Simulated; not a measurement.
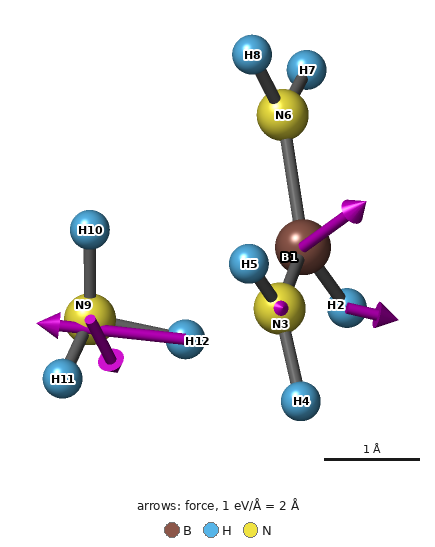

Starting geometry of BN3H8 with the computed forces as purple arrows. A ball-and-stick model, seen from a free direction.

The run was meant to prepare an end point of a later path (reaction) calculation, from a guessed geometry; whether the relaxed structure still is that end point isn't judged here.

These are results of RKS PBE-D4/def2-mTZVP, not measurements. (no spin polarisation; force threshold 0.03 eV/Å; at most 50 steps)

What follows when this structure is relaxed?

It isn't relaxed: the largest force vector, on H12, is 0.79 eV/Å. The final displacements follow the starting forces only in part (cosine between the two patterns 0.47). The largest move after the best rigid fit is that of H12, 2.40 Å. By element the largest moves are H 2.40 Å, B 0.78 Å, N 0.77 Å. Near-neighbour distances that change, for instance: N9–H12 1.040 → 1.025 Å, B1–H2 1.197 → 1.207 Å, N3–H5 1.017 → 1.023 Å, B1–N6 1.423 → 1.429 Å. Bond angles that change, for instance: B1–N3–H5 124.5° → 122.3°, H10–N9–H12 104.5° → 106.7°. After 33 accepted moves (37 points after the start) the energy has fallen by 0.322 eV. Largest force component: 0.78 eV/Å at the start, 0.028 eV/Å at the end. The line search rejected the trial steps at points 6, 10, 19, 27 of the run, counted from 0. Cost: 2.5 min on 2 threads of Intel(R) Xeon(R) Processor @ 2.50GHz (Skylake/Cascade Lake), with other jobs on the host, peak memory 0.14 GiB.
